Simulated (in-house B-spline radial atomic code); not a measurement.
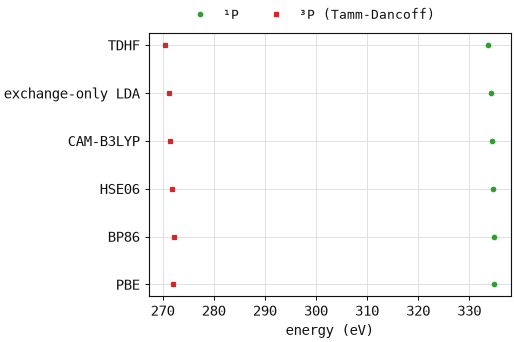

The closed-shell system Rn⁴⁰⁺, [Kr] 4d10. All runs are linear response, scalar-relativistic (spin-free X2C), without spin-orbit coupling, computed with an in-house B-spline radial code. The plot shows the lowest ¹P (full response) and ³P (Tamm-Dancoff) excitations, 4d→4f, by BP86, CAM-B3LYP, HSE06, PBE, TDHF and exchange-only LDA.

### How far do the methods spread?

The ¹P energy runs from 333.7 eV (TDHF) to 334.9 eV (PBE), the ³P energy from 270.5 eV (TDHF) to 272.1 eV (BP86). The gap between the two (full singlet less Tamm-Dancoff triplet) is smallest for BP86 (62.8 eV) and largest for TDHF (63.3 eV). Spin-orbit splitting, absent here, is large and would split and mix these terms.

Timing: 6 timed runs behind this took 1.2 to 2.1 s of wall time each (median 1.5 s), on one thread of Intel Xeon 6975P-C (Granite Rapids). The hosts were shared with other jobs.
